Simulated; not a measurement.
SiH5OCl: several calculations on one system

Part 1: Relaxation

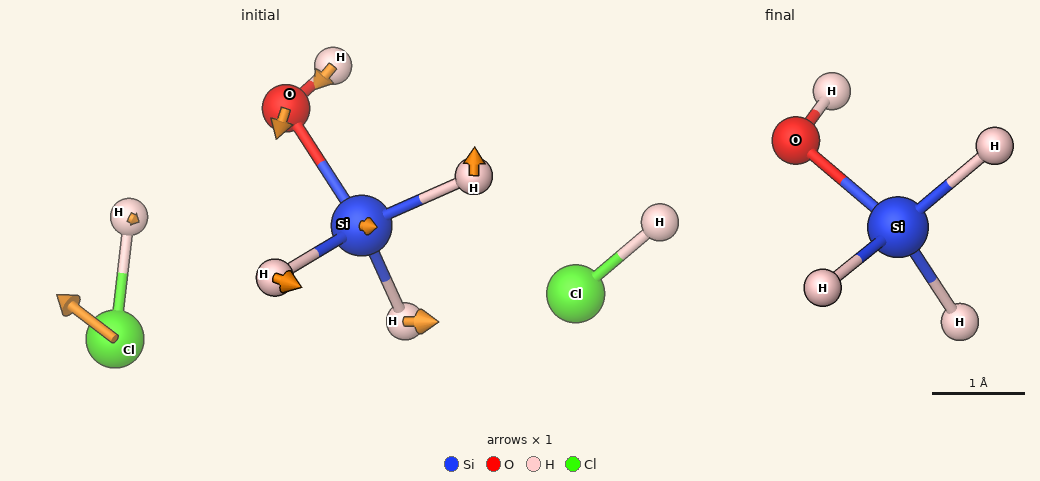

The structure of SiH5OCl before (left) and after (right) a relaxation, at one scale. The orange arrows give the displacements, at their true length.

The picture is a ball-and-stick view, seen at a tilt.

The run was meant to prepare an end point of a later path (reaction) calculation, from a guessed geometry; whether the relaxed structure still is that end point isn't judged here.

Computed with RKS revPBE/def2-SVP. Settings: no spin polarisation; force threshold 0.03 eV/Å; at most 50 steps.

### Summarise the run.

After 9 geometry steps the energy has fallen by 3.85 kcal/mol. Largest force component: 0.78 eV/Å at the start, 0.02 eV/Å at the end. The atom that moves furthest after the best rigid fit is the Cl atom (0.93 Å). Largest moves by element: Cl 0.93 Å, H 0.44 Å, O 0.37 Å, Si 0.21 Å. Among the contacts that change: Cl–H 1.340 → 1.319 Å, O–Si 1.693 → 1.710 Å, H–Si 1.513 → 1.506 Å. The run took 12 s on 2 threads of Arm Neoverse V1 (shared host), peak memory 0.14 GiB.

Limits of the set-up: the start holds two separate molecules, 2.2 Å apart at their closest, whose relative position is a soft coordinate and is computed without a dispersion correction.

Part 2: Relaxation

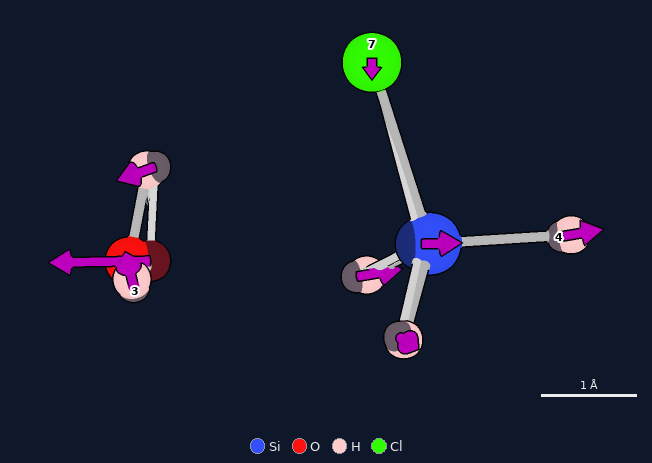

This is a relaxation of SiH₅OCl. The starting structure is drawn faded, the final one solid; purple arrows show the displacements, 5 times their true length. The two geometries are superimposed by the best rigid fit.

The picture is a ball-and-stick view, seen at a tilt.

The run was meant to prepare an end point of a later path (reaction) calculation, from a guessed geometry; whether the relaxed structure still is that end point isn't judged here.

Computed with RKS revPBE/def2-SVP. Settings: no spin polarisation; force threshold 0.03 eV/Å; at most 50 steps.

Atoms of which element are displaced furthest, and by how much?

Answer. Oxygen: up to 0.22 Å, against 0.11 Å for hydrogen.

What did the optimiser do to the structure, and how much energy did it gain?

Answer. After 4 accepted moves (6 points after the start) the energy has fallen by 0.65 kcal/mol. Largest force component: 0.48 eV/Å at the start, 0.023 eV/Å at the end. The line search rejected the trial steps at points 1, 4 of the run, counted from 0. The atom that moves furthest after the best rigid fit is the O atom (0.22 Å). By element the largest moves are O 0.22 Å, H 0.11 Å, Si 0.09 Å, Cl 0.05 Å. Among the contacts that change: Cl–Si 2.126 → 2.109 Å, H–O 0.991 → 0.978 Å. The run took 8.2 s on 2 threads of Arm Neoverse V1, with other jobs on the host, peak memory 0.14 GiB.

Limits of the set-up: the start holds two separate molecules, 2.6 Å apart at their closest, whose relative position is a soft coordinate and is computed without a dispersion correction.

Part 3: Path

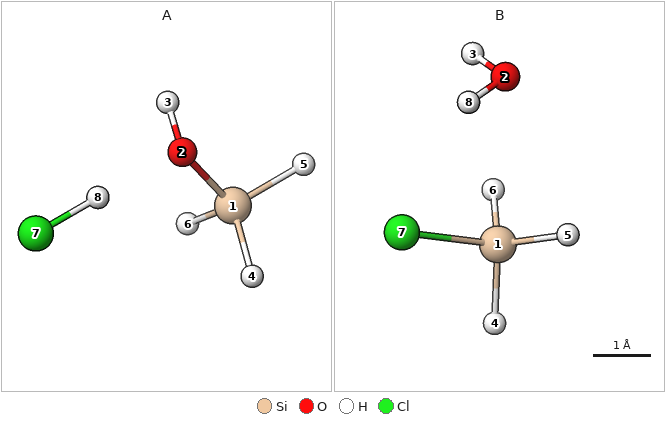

The two relaxed end points of a path for SiH₅OCl. The picture is a ball-and-stick view, seen at a tilt.

All numbers below come from an electronic-structure code, RKS revPBE/def2-SVP.

Settings: 7 movable images; climbing image; force threshold 0.05 eV/Å; iteration limit 60.

Start:
```xyz
8

Si   -0.2331    0.2692   -0.1140
O     0.0231   -0.1259    1.5303
H    -0.7861   -0.2162    2.0661
H     1.1375    0.4249   -0.6933
H    -1.0042    1.5583   -0.2216
H    -0.9920   -0.8140   -0.8328
Cl    1.7786   -2.7301    1.9664
H     1.1103   -1.5968    1.8738
```

End:
```xyz
8

Si    0.4344   -0.1111   -0.4401
O    -0.6785   -0.3532    2.5481
H    -1.1897   -1.1731    2.4080
H     0.9682    0.0111   -1.8397
H     0.4414    1.2315    0.2183
H    -0.9309   -0.7257   -0.4935
Cl    1.7555   -1.4099    0.5687
H     0.2337   -0.7001    2.6051
```

**What barrier does the band find between them, and by what path?**

The energy climbs by 19.2 kcal/mol to image 4 and then falls by 20.2 kcal/mol, so the end point sits at −1.0 kcal/mol. Breaking: Cl7–H8 (1.32 → 1.87 at the top → 2.64 Å), Si1–O2 (1.71 → 1.95 at the top → 3.20 Å). Forming: O2–H8 (1.86 → 1.04 at the top → 0.98 Å), Si1–Cl7 (4.17 → 2.49 at the top → 2.11 Å). The band converged in 26 iterations. The largest component of the band force went from 5.1 to 0.035 eV/Å. The climbing image converged on the top of the path. Its vibrational analysis gives one imaginary mode (188i cm⁻¹), as a transition state must have.

Energies of the converged images:

```csv
image,path (Å),E (kcal/mol)
0,0.00,0.0
1,0.56,0.2
2,1.12,2.2
3,1.67,12.4
4,2.23,19.2
5,3.51,6.8
6,4.80,1.0
7,6.08,0.5
8,7.36,-1.0
```

The geometry at the top of the path:

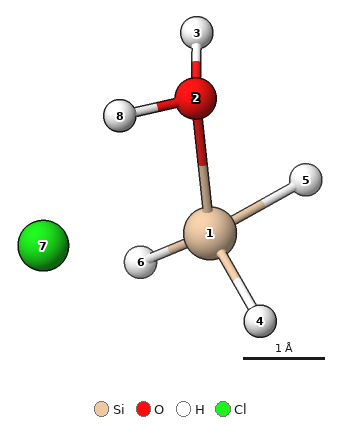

Cost: 2.8 min on 2 threads of Arm Neoverse V1, with other jobs on the host, peak memory 0.16 GiB.
